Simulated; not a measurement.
# Is HfSiAg in the AlB2 type a stable metal?

The plan: relax HfSiAg in the AlB2 type, check its phonons, and, if the lattice is stable, compute its Eliashberg function and ρ(T).

Calculated with an electronic-structure code; DFT PBE, scalar-relativistic, plane waves, PAW; PAW set soft_1.

The structure was built from a prototype and need not be the compound's stable phase.

### 1. Set-up

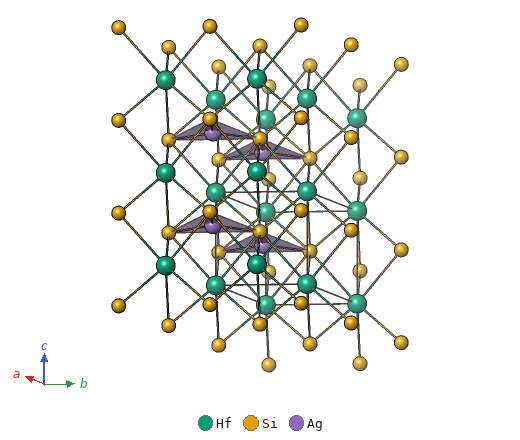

The starting structure, seen from a free direction (hafnium teal, silicon orange, silver purple). 2×1×2 cells are drawn. Some periodic images of atoms are drawn too.

### 2. Relaxation

The structure is brought to rest under this functional.

Input file input.yaml:

```yaml
crystal:
  lattice:
    - [4.0308, 0.0, 0.0]
    - [-2.0154, 3.49077, 0.0]
    - [0.0, 0.0, 4.23233]
  atoms:
    - { symbol: Hf, position: [0.0, 0.0, 0.0] }
    - { symbol: Si, position: [0.33333333, 0.66666667, 0.5] }
    - { symbol: Ag, position: [0.66666667, 0.33333333, 0.5] }
kpoints:
  mp_grid: { grid: [9, 9, 8] }
hamiltonian:
  xc: pbe
  pseudopotentials: { kind: paw, paw: { folder: soft_1 } }
scf:
  occupations: { method: gaussian, width: 0.1 }
output:
  forces: true
  stress: true
  eigenvalues: true
relax:
  adjacent_minimum: "off"
  f_tol: 0.005
  max_steps: 80
  cell: { stress_tol: 0.05 }
```

Command:

```console
$ dft run input.yaml --threads 4 --pin off --max-ram 12288MiB --backend cpu --events-out ev --progress --plain --runs-dir out
```

Numbers of over 12 decimals in the logs are rounded to 6 here.

Output:

```text
Engine: dft, x86_64-unknown-linux-gnu
Pseudopotentials: kind: paw
Pseudopotential: Hf, paw, valence charge 26, recommended cutoff 420 eV (normal), soft_1/Hf.paw
Pseudopotential: Si, paw, valence charge 4, recommended cutoff 420 eV (normal), soft_1/Si.paw
Pseudopotential: Ag, paw, valence charge 19, recommended cutoff 420 eV (normal), soft_1/Ag.paw
Functional definition: PBE
  parameter kappa = 0.804
  parameter beta = 0.066725
  exchange = pbe_x(kappa = kappa, mu = beta*pi^2/3)
  correlation = pbe_c(beta = beta)
Crystal: 3 atoms, lattice volume = 59.551 Å³
Basis set: ecut = 420 eV, 1167 PW (Γ), exchange–correlation on 54×54×60 points (8 copies of the dense FFT grid, shifted against one another)
Bands: 30, of which v1, the nominal top of the filled ones, is band 25 counted from 1 (24 counted from 0)
Symmetry: 12 space group operations
Space group: P-6m2 (ITA 187), of the structure as read, at distance tolerance 3.9e-5 Å
k-points: 60 of 648 (time reversal used)
Non-local potential: Hf, projectors of the file, l = 0: 3, l = 1: 2, l = 2: 2, l = 3: 3
Non-local potential: Si, projectors of the file, l = 0: 2, l = 1: 2, l = 2: 1
Non-local potential: Ag, projectors of the file, l = 0: 3, l = 1: 2, l = 2: 2, l = 3: 1
PAW form: soft (Blöchl's): semilocal exchange-correlation on the pseudo side does not see the compensation charge
PAW one-centre angular grid: Hf, 590 points (default); XC on 64 Gauss nodes
PAW one-centre angular grid: Si, 110 points (default); XC on 64 Gauss nodes
PAW one-centre angular grid: Ag, 590 points (default); XC on 64 Gauss nodes
Initial density: superposition of atomic densities (chi_scale 0.1, normalization cell, long waves kept (reshape's long-wave potential 0.00 eV rms))
Initial wavefunctions: pseudopotential atomic-orbital guess
Functional: x = pbe(κ = 0.804, μ = 0.219515), c = pbe(β = 0.066725)
SCF iter   1: F=—  HF=-23953.665914 eV  |F-HF|=—  |Δ(HF+E_count)|=         —  Δρ=2.05e-1  dr2=3.68e1  ethr=3.10e-3  ⟨swp⟩=5.8  Hψ=7049  notcnv=0
preconditioner: auto → Kerker (q_TF=auto, 2.641 Å⁻¹)  [metal: Δε(μ)=0.020 eV  Ē_g=10.707 eV  σ=0.100 eV  W_gap=0.11  n_scr=20 (ndim 8)  ℏωp=27.6 eV  f_vac=0.000  D(μ)=2.61/eV (n_scr^D=20)]
SCF iter   2: F=—  HF=-23950.034770 eV  |F-HF|=—  |Δ(HF+E_count)|=    3.63e0  Δρ=9.08e-2  dr2=8.57e0  ethr=3.10e-3  ⟨swp⟩=2.0  Hψ=4016  notcnv=0  defer=64
SCF iter   3: F=—  HF=-23948.769435 eV  |F-HF|=—  |Δ(HF+E_count)|=    1.27e0  Δρ=2.81e-2  dr2=1.11e0  ethr=3.10e-3  ⟨swp⟩=2.1  Hψ=2977  notcnv=0  defer=61
SCF iter   4: F=—  HF=-23948.557970 eV  |F-HF|=—  |Δ(HF+E_count)|=   2.11e-1  Δρ=8.79e-3  dr2=7.18e-2  ethr=2.27e-3  ⟨swp⟩=2.9  Hψ=3557  notcnv=0  defer=65
SCF iter   5: F=—  HF=-23948.525515 eV  |F-HF|=—  |Δ(HF+E_count)|=   3.25e-2  Δρ=3.72e-3  dr2=1.32e-2  ethr=1.46e-4  ⟨swp⟩=2.0  Hψ=3221  notcnv=0  defer=65
SCF iter   6: F=—  HF=-23948.519389 eV  |F-HF|=—  |Δ(HF+E_count)|=   6.13e-3  Δρ=1.09e-3  dr2=1.08e-3  ethr=2.70e-5  ⟨swp⟩=2.0  Hψ=2723  notcnv=0  defer=65
SCF iter   7: F=—  HF=-23948.519202 eV  |F-HF|=—  |Δ(HF+E_count)|=   1.87e-4  Δρ=2.70e-4  dr2=6.37e-5  ethr=2.21e-6  ⟨swp⟩=2.0  Hψ=2316  notcnv=0  defer=65
SCF iter   8: F=—  HF=-23948.519216 eV  |F-HF|=—  |Δ(HF+E_count)|=   1.40e-5  Δρ=7.40e-5  dr2=5.57e-6  ethr=1.30e-7  ⟨swp⟩=2.0  Hψ=2769  notcnv=0  defer=65
SCF iter   9: F=—  HF=-23948.519215 eV  |F-HF|=—  |Δ(HF+E_count)|=   1.30e-6  Δρ=2.57e-5  dr2=5.20e-7  ethr=1.14e-8  ⟨swp⟩=2.0  Hψ=3148  notcnv=0  defer=65
SCF iter  10: F=—  HF=-23948.519215 eV  |F-HF|=—  |Δ(HF+E_count)|=   6.76e-8  Δρ=7.09e-6  dr2=4.57e-8  ethr=2.04e-10  ⟨swp⟩=10.1  Hψ=8056  notcnv=0
SCF iter  11: F=-23948.519215 eV  HF=-23948.519215 eV  |F-HF|=6.98e-9  |Δ(HF+E_count)|=   1.40e-8  Δρ=3.93e-6  dr2=1.09e-8  ethr=9.32e-11  ⟨swp⟩=4.1  Hψ=5685  notcnv=0
SCF 1 converged in 11 iterations: F = -23948.519215 eV  dr2 = 1.09e-8
  greatest PAW one-centre occupation: 1.002 electrons in one spin orbital (limit 2), on the Ag atom at site 2 (counted from 0), in its partial waves of l = 0
relax step   1: F+E_penalty+E_count = -23948.51921508 eV  Δ(F+E_penalty+E_count) = +0.000e0 eV  max|allowed force component| = 1.234e-17 eV/Å  Δτ_max = 0.0000 Å  P = -5.103 GPa  Ω = 59.551 Å³  (11 SCF iters, dr2 threshold 1.00e-7 eV, accepted)
Crystal: 3 atoms, lattice volume = 57.131 Å³
Basis set: ecut = 420 eV, 1141 PW (Γ), exchange–correlation on 54×54×60 points (8 copies of the dense FFT grid, shifted against one another)
Initial density: handed on by an earlier stage of this run
Initial wavefunctions: those handed on with the density
iter 1 solved again at ethr=1.14e-4 eV; its pass at ethr=3.10e-3 eV (dr2=5.60e-2 eV) is discarded
SCF iter   1: F=—  HF=-23948.829609 eV  |F-HF|=—  |Δ(HF+E_count)|=         —  Δρ=7.37e-3  dr2=5.60e-2  ethr=1.14e-4  ⟨swp⟩=2.0  Hψ=10412  notcnv=0
preconditioner: auto → Kerker (q_TF=auto, 2.659 Å⁻¹)  [metal: Δε(μ)=0.017 eV  Ē_g=11.093 eV  σ=0.100 eV  W_gap=0.10  n_scr=20 (ndim 8)  ℏωp=28.2 eV  f_vac=0.000  D(μ)=1.16/eV (n_scr^D=8)]
SCF iter   2: F=—  HF=-23948.818403 eV  |F-HF|=—  |Δ(HF+E_count)|=   1.12e-2  Δρ=2.73e-3  dr2=6.89e-3  ethr=1.14e-4  ⟨swp⟩=2.0  Hψ=2223  notcnv=0
SCF iter   3: F=—  HF=-23948.817201 eV  |F-HF|=—  |Δ(HF+E_count)|=   1.20e-3  Δρ=1.36e-3  dr2=1.10e-3  ethr=1.41e-5  ⟨swp⟩=2.0  Hψ=2434  notcnv=0
SCF iter   4: F=—  HF=-23948.817008 eV  |F-HF|=—  |Δ(HF+E_count)|=   1.93e-4  Δρ=4.03e-4  dr2=1.06e-4  ethr=2.25e-6  ⟨swp⟩=2.0  Hψ=3175  notcnv=0
SCF iter   5: F=—  HF=-23948.816960 eV  |F-HF|=—  |Δ(HF+E_count)|=   4.88e-5  Δρ=1.62e-4  dr2=1.67e-5  ethr=2.17e-7  ⟨swp⟩=3.0  Hψ=3308  notcnv=0
SCF iter   6: F=—  HF=-23948.816947 eV  |F-HF|=—  |Δ(HF+E_count)|=   1.24e-5  Δρ=7.47e-5  dr2=3.46e-6  ethr=3.42e-8  ⟨swp⟩=2.0  Hψ=3257  notcnv=0
SCF iter   7: F=—  HF=-23948.816946 eV  |F-HF|=—  |Δ(HF+E_count)|=   7.67e-7  Δρ=2.88e-5  dr2=7.92e-7  ethr=7.06e-9  ⟨swp⟩=2.0  Hψ=3172  notcnv=0
SCF iter   8: F=-23948.816946 eV  HF=-23948.816946 eV  |F-HF|=6.77e-8  |Δ(HF+E_count)|=   1.63e-7  Δρ=9.72e-6  dr2=9.10e-8  ethr=6.12e-10  ⟨swp⟩=7.8  Hψ=9996  notcnv=0
SCF 2 converged in 8 iterations: F = -23948.816946 eV  dr2 = 9.10e-8
relax step   2: F+E_penalty+E_count = -23948.81694623 eV  Δ(F+E_penalty+E_count) = -2.977e-1 eV  max|allowed force component| = 2.097e-16 eV/Å  Δτ_max = 0.0000 Å  P = -2.591 GPa  Ω = 57.131 Å³  energy of the carried Pulay correction = +6.296e-4 eV  (8 SCF iters, dr2 threshold 3.00e-7 eV, accepted)
Crystal: 3 atoms, lattice volume = 55.212 Å³
Basis set: ecut = 420 eV, 1117 PW (Γ), exchange–correlation on 54×54×60 points (8 copies of the dense FFT grid, shifted against one another)
[...]
SCF iter   7: F=—  HF=-23949.017797 eV  |F-HF|=—  |Δ(HF+E_count)|=   3.43e-6  Δρ=3.69e-5  dr2=9.63e-7  ethr=2.56e-8  ⟨swp⟩=2.8  Hψ=3385  notcnv=0
SCF iter   8: F=-23949.017797 eV  HF=-23949.017797 eV  |F-HF|=2.56e-7  |Δ(HF+E_count)|=   1.05e-7  Δρ=2.09e-5  dr2=2.67e-7  ethr=6.12e-10  ⟨swp⟩=8.7  Hψ=10889  notcnv=0
SCF 3 converged in 8 iterations: F = -23949.017797 eV  dr2 = 2.67e-7
relax step   3: F+E_penalty+E_count = -23949.01779681 eV  Δ(F+E_penalty+E_count) = -2.009e-1 eV  max|allowed force component| = 2.005e-16 eV/Å  Δτ_max = 0.0000 Å  P = -0.525 GPa  Ω = 55.212 Å³  energy of the carried Pulay correction = +1.119e-3 eV  (8 SCF iters, dr2 threshold 3.00e-7 eV, accepted)
[...]
relax step   4: F+E_penalty+E_count = -23949.12927007 eV  Δ(F+E_penalty+E_count) = -1.115e-1 eV  max|allowed force component| = 1.449e-16 eV/Å  Δτ_max = 0.0000 Å  P = +0.612 GPa  Ω = 53.754 Å³  energy of the carried Pulay correction = +1.469e-3 eV  (9 SCF iters, dr2 threshold 3.00e-7 eV, accepted)
[...]
relax step   5: F+E_penalty+E_count = -23949.23684701 eV  Δ(F+E_penalty+E_count) = -1.076e-1 eV  max|allowed force component| = 1.604e-16 eV/Å  Δτ_max = 0.0000 Å  P = +0.135 GPa  Ω = 52.926 Å³  energy of the carried Pulay correction = +1.606e-3 eV  (8 SCF iters, dr2 threshold 3.00e-7 eV, accepted)
[...]
relax step   6: F+E_penalty+E_count = -23949.32314896 eV  Δ(F+E_penalty+E_count) = -8.630e-2 eV  max|allowed force component| = 7.401e-17 eV/Å  Δτ_max = 0.0000 Å  P = +1.792 GPa  Ω = 51.567 Å³  energy of the carried Pulay correction = +1.943e-3 eV  (8 SCF iters, dr2 threshold 3.00e-7 eV, accepted)
[...]
relax step   7: F+E_penalty+E_count = -23949.27409805 eV  Δ(F+E_penalty+E_count) = +4.905e-2 eV  max|allowed force component| = 1.172e-16 eV/Å  Δτ_max = 0.0000 Å  P = -0.173 GPa  Ω = 51.849 Å³  energy of the carried Pulay correction = +1.669e-3 eV  (9 SCF iters, dr2 threshold 3.00e-7 eV, rejected (line search))
[...]
relax step   8: F+E_penalty+E_count = -23949.33840306 eV  Δ(F+E_penalty+E_count) = -1.525e-2 eV  max|allowed force component| = 7.401e-17 eV/Å  Δτ_max = 0.0000 Å  P = -0.320 GPa  Ω = 52.152 Å³  energy of the carried Pulay correction = +1.671e-3 eV  (12 SCF iters, accepted)
[...]
relax step   9: F+E_penalty+E_count = -23949.33898630 eV  Δ(F+E_penalty+E_count) = -5.832e-4 eV  max|allowed force component| = 9.252e-17 eV/Å  Δτ_max = 0.0000 Å  P = +0.004 GPa  Ω = 52.052 Å³  energy of the carried Pulay correction = +1.715e-3 eV  (5 SCF iters, dr2 threshold 3.00e-7 eV, accepted)
Basis set: ecut = 420 eV, 1001 PW (Γ), exchange–correlation on 60×60×48 points (8 copies of the dense FFT grid, shifted against one another)
Initial wavefunctions: pseudopotential atomic-orbital guess (no wavefunctions were taken with the density)
iter 1 solved again at ethr=8.47e-8 eV; its pass at ethr=3.10e-3 eV (dr2=4.15e-5 eV) is discarded
SCF iter   1: F=—  HF=-23949.339530 eV  |F-HF|=—  |Δ(HF+E_count)|=         —  Δρ=4.21e-4  dr2=4.27e-6  ethr=8.47e-8  ⟨swp⟩=3.1  Hψ=12044  notcnv=0
preconditioner: auto → Kerker (q_TF=auto, 2.701 Å⁻¹)  [metal: Δε(μ)=0.052 eV  Ē_g=14.660 eV  σ=0.100 eV  W_gap=0.29  n_scr=20 (ndim 8)  ℏωp=32.1 eV  f_vac=0.000  D(μ)=1.60/eV (n_scr^D=8)]
SCF iter   2: F=—  HF=-23949.339647 eV  |F-HF|=—  |Δ(HF+E_count)|=   1.17e-4  Δρ=2.21e-4  dr2=1.88e-6  ethr=8.71e-9  ⟨swp⟩=2.0  Hψ=3202  notcnv=0
SCF iter   3: F=—  HF=-23949.339693 eV  |F-HF|=—  |Δ(HF+E_count)|=   4.62e-5  Δρ=8.19e-5  dr2=2.99e-7  ethr=3.84e-9  ⟨swp⟩=2.0  Hψ=2962  notcnv=0
SCF iter   4: F=—  HF=-23949.339700 eV  |F-HF|=—  |Δ(HF+E_count)|=   7.15e-6  Δρ=9.80e-6  dr2=3.16e-8  ethr=6.10e-10  ⟨swp⟩=2.0  Hψ=2996  notcnv=0
SCF iter   5: F=—  HF=-23949.339700 eV  |F-HF|=—  |Δ(HF+E_count)|=   1.59e-8  Δρ=4.12e-6  dr2=9.20e-9  ethr=6.45e-11  ⟨swp⟩=2.0  Hψ=3183  notcnv=0
SCF iter   6: F=—  HF=-23949.339700 eV  |F-HF|=—  |Δ(HF+E_count)|=  9.46e-10  Δρ=1.22e-6  dr2=8.23e-10  ethr=1.88e-11  ⟨swp⟩=2.0  Hψ=3190  notcnv=0
SCF iter   7: F=—  HF=-23949.339700 eV  |F-HF|=—  |Δ(HF+E_count)|=  3.78e-10  Δρ=2.51e-7  dr2=3.40e-11  ethr=1.68e-12  ⟨swp⟩=2.0  Hψ=2919  notcnv=0
SCF iter   8: F=-23949.339700 eV  HF=-23949.339700 eV  |F-HF|=0.00e0  |Δ(HF+E_count)|=  7.28e-12  Δρ=8.36e-8  dr2=4.37e-12  ethr=1.00e-12  ⟨swp⟩=5.7  Hψ=8273  notcnv=0
SCF 10 converged in 8 iterations: F = -23949.339700 eV  dr2 = 4.37e-12
relax step  10: F+E_penalty+E_count = -23949.33970004 eV  Δ(F+E_penalty+E_count) = -7.137e-4 eV  max|allowed force component| = 4.934e-17 eV/Å  Δτ_max = 0.0000 Å  P = +0.013 GPa  Ω = 52.052 Å³  stress off target by 1.98e-2 GPa  SCF on the basis re-selected at this cell (its energy is not comparable with the rows above)  (8 SCF iters)
basis re-selected at this cell: Δ(F+E_penalty+E_count) = -7.137e-4 eV, ΔP = +0.009 GPa vs the last step (what re-selecting the basis moved, of the pressure what is left beyond the Pulay correction that the steps carried, after the strain that the cell walked since its last selection, with what the two solves' SCF thresholds leave and, on support functions, any second-order correction that the steps lacked; it is no measure of the basis error at this ecutwfc). The dense FFT grid was sized anew with the basis: this SCF ran on 30×30×24 points, the steps before it on 27×27×30, so part of this shift can come from that change (see relax.cell in the input reference). [rest of the remark cut]
SCF converged after 8 iterations
Free energy (F): -23949.339700 eV
Harris-Foulkes:  -23949.339700 eV  (|F-HF|=0.00e0)
Internal energy: -23949.331682 eV  (E = F + TS)
E sigma→0 (E₀):  -23949.335691 eV
Entropy (-TS):   -0.008018 eV (-2.673 meV/atom)
Fermi energy:    16.970500 eV
--- Per-component energies (eV) ---
  E_band       = -280.342313
  E_kinetic    = 914.657322
  E_local      = -9458.987762  (includes V_loc(G=0)·N_el)
  E_nonlocal   = 110.134574
  E_hartree    = 4606.238626
  E_xc         = -483.160002
  E_vxc        = -505.693001  (∫ρ·V_xc dr)
  E_paw        = -12159.894430  (= ΣΔE_a)
  E_vpaw       = -552.931231  (= ΣTr[D̂ρ^β])
  E_aug_tail   = 0.000492  (compensation charges beyond the density's cutoff)
  E_ewald      = -7478.320501
  E_smearing   = -0.008018  (= −TS)
  E_closure    = -0.000000  (closes the sum)
  Σ components = -23949.339700   (vs F -23949.339700, Δ=0.00e0)
--- Forces (eV/Å), atoms counted from 1 ---
  atom   1  Hf     0.00000000    -0.00000000     0.00000000
  atom   2  Si     0.00000000    -0.00000000     0.00000000
  atom   3  Ag     0.00000000     0.00000000     0.00000000
  max |Σ_I F_I| component: 7.40e-17 eV/Å
--- Stress (GPa, compression-positive) ---
        0.019812      -0.000000       0.000000
       -0.000000       0.019812       0.000000
        0.000000       0.000000      -0.000111
  P = ⅓ Tr σ = 0.0132 GPa (0.132 kbar)
--- Band table (eV; the first three rows and the last of 60) ---
  k-point 0: bands = [... 21 lower, 14.6115, 14.6115, 15.1484, 18.0724, 19.8868, 19.8868, 20.0023, 20.0209, ... 1 higher]
  k-point 1: bands = [... 21 lower, 14.9031, 14.9031, 15.5199, 17.8029, 18.5328, 18.5328, 19.0250, 21.5671, ... 1 higher]
  k-point 2: bands = [... 21 lower, 15.2069, 15.6732, 15.6732, 17.4577, 17.4577, 17.4687, 19.3229, 21.5102, ... 1 higher]
  k-point 59: bands = [... 21 lower, 13.7711, 13.7734, 14.6424, 15.8291, 18.3409, 19.6031, 19.6624, 20.7251, ... 1 higher]
--- Relaxed structure (9 steps of the walk, 8 accepted, 1 SCFs on fresh bases) ---
  F+E_penalty+E_count = -23949.33970004 eV   max|allowed force component| = 4.934e-17 eV/Å   (the final SCF, on the basis selected at the relaxed cell)
  cell:  # Å, volume = 52.0521 Å³
    - [4.376668, 0.0, 0.0]
    - [-2.188334, 3.790306, 0.0]
    - [0.0, 0.0, 3.137762]
  atoms:
    - { symbol: Hf, position: [0, 0, 0.0] }
    - { symbol: Si, position: [0.333333, 0.666667, 0.5] }
    - { symbol: Ag, position: [0.666667, 0.333333, 0.5] }
```

Run time: 64 s. Hardware: 4 threads of Intel Xeon Platinum 8488C (Sapphire Rapids), shared host; peak memory 0.55 GiB.

The steps of the relaxation:

```csv
step,energy less that of the first step (eV),largest force component (eV/Å),pressure (GPa),volume (Å³)
1,0.0000,0.0000,-5.10,59.55
2,-0.2977,0.0000,-2.59,57.13
3,-0.4986,0.0000,-0.53,55.21
4,-0.6101,0.0000,0.61,53.75
5,-0.7176,0.0000,0.13,52.93
6,-0.8039,0.0000,1.79,51.57
7,-0.7549,0.0000,-0.17,51.85
8,-0.8192,0.0000,-0.32,52.15
9,-0.8198,0.0000,0.00,52.05
10*,-0.8205,0.0000,0.01,52.05
```

Relaxation steps marked * repeat the geometry before them on a plane-wave basis chosen anew for their cell, so energy and pressure can jump there. Relaxation step 7 was tried and not accepted.

The run keeps the 12 symmetry operations that it works with, so distortions that break them were not tested.

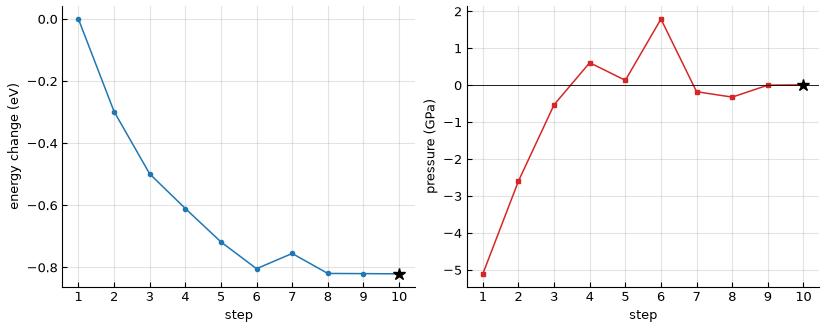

Energy and pressure along the relaxation. Stars mark steps on a basis chosen anew.

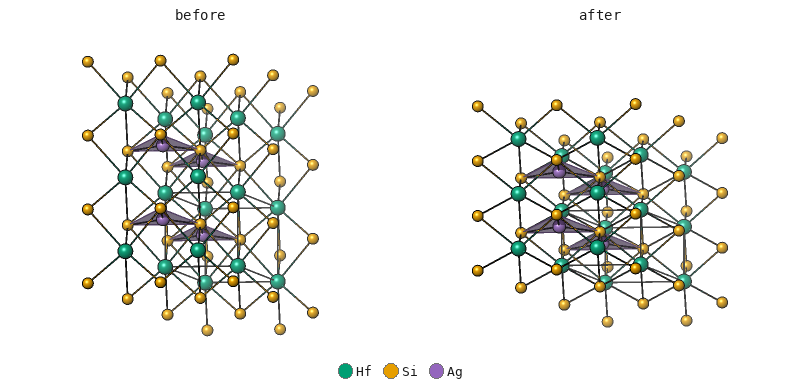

The structure before and after the relaxation, drawn at the same scale.

```csv
cell as run,before,after,change
a (Å),4.031,4.377,+8.6 %
b (Å),4.031,4.377,+8.6 %
c (Å),4.232,3.138,-25.9 %
volume (Å³/atom),19.85,17.35,-12.6 %
```

Final coordinates:

```xyz
3
Lattice="4.3767 0.0000 0.0000 -2.1883 3.7903 0.0000 0.0000 0.0000 3.1378" Properties=species:S:1:pos:R:3 pbc="T T T"
Hf    0.0000    0.0000    0.0000
Si    0.0000    2.5269    1.5689
Ag    2.1883    1.2634    1.5689
```

This step gave:

```yaml
pressure: 0.01317 GPa
volume_per_atom: 17.35 Å³/atom
metallic_on_mesh: yes
gap_on_the_k_mesh: 0 eV
```

The largest force is now zero by symmetry and the largest stress component 0.020 GPa.

### 3. Relaxation

The relaxation is repeated from the new cell as a check.

input.yaml, the sections that differ from step 2:

```yaml
crystal:
  lattice:
    - [4.3766684245, 0.0, 0.0]
    - [-2.1883342123, 3.7903060396, 0.0]
    - [0.0, 0.0, 3.1377619354]
  atoms:
    - { symbol: Hf, position: [0.0, 0.0, 0.0] }
    - { symbol: Si, position: [0.3333333333, 0.6666666667, 0.5] }
    - { symbol: Ag, position: [0.6666666667, 0.3333333333, 0.5] }
kpoints:
  mp_grid: { grid: [9, 9, 10] }
# hamiltonian, scf, output, relax: as in step 2
```

Output:

```text
[the first part of the log is left out]
  E_vxc        = -505.650875  (∫ρ·V_xc dr)
  E_paw        = -12159.825853  (= ΣΔE_a)
  E_vpaw       = -552.774125  (= ΣTr[D̂ρ^β])
  E_aug_tail   = 0.000497  (compensation charges beyond the density's cutoff)
  E_ewald      = -7479.703898
  E_smearing   = -0.008093  (= −TS)
  E_closure    = -0.000000  (closes the sum)
  Σ components = -23949.334710   (vs F -23949.334710, Δ=0.00e0)
[...]
--- Stress (GPa, compression-positive) ---
       -0.003088       0.000000       0.000000
        0.000000      -0.003088       0.000000
        0.000000       0.000000      -0.005314
  P = ⅓ Tr σ = -0.0038 GPa (-0.038 kbar)
--- Band table (eV; the first three rows and the last of 72) ---
[...]
--- Relaxed structure (4 steps of the walk, 4 accepted, 1 SCFs on fresh bases) ---
[...]
cell:  # Å, volume = 52.1062 Å³
    - [4.361749, 2.87690472186436e-11, 0.0]
    - [-2.180875, 3.777386, 0.0]
    - [0.0, 0.0, 3.162553]
  atoms:
    - { symbol: Hf, position: [0, 0, 0.0] }
    - { symbol: Si, position: [0.333333, 0.666667, 0.500000] }
    - { symbol: Ag, position: [0.666667, 0.333333, 0.500000] }
```

Run time: 22 s. Hardware: 4 threads; peak memory 0.55 GiB.

Step by step:

```csv
step,energy less that of the first step (eV),largest force component (eV/Å),pressure (GPa),volume (Å³)
1,0.0000,0.0000,-0.02,52.05
2,-0.0008,0.0000,-0.62,52.36
3,-0.0010,0.0000,0.54,51.91
4,-0.0014,0.0000,0.00,52.11
5,-0.0014,0.0000,0.00,52.11
```

The log counts 1 steps on a newly chosen plane-wave basis, not all of them marked here; energy and pressure can jump at such steps.

```csv
"conventional cell, symmetrised",before,after,change
a (Å),4.377,4.362,-0.3 %
b (Å),4.377,4.362,-0.3 %
c (Å),3.138,3.163,+0.8 %
volume (Å³/atom),17.35,17.37,+0.1 %
```

The relaxed structure:

```xyz
3
Lattice="4.3617 0.0000 0.0000 -2.1809 3.7774 0.0000 0.0000 0.0000 3.1626" Properties=species:S:1:pos:R:3 pbc="T T T"
Hf    0.0000    0.0000    0.0000
Si    0.0000    2.5183    1.5813
Ag    2.1809    1.2591    1.5813
```

This step gave:

* pressure: -0.003830 GPa
* volume per atom: 17.37 Å³/atom

The largest force is now zero by symmetry and the largest stress component 0.0053 GPa.

[end of part 1 of 3]

[Logs are printed without paths, hosts, clocks, repeated set-up lines and the standing remarks that a program may print on its own settings, such as how far it seeks lower states.]

[Hosts, paths, dates, database ids (printed as entryN), source tags and the programs' standing remarks are cut or masked in the printed files.]
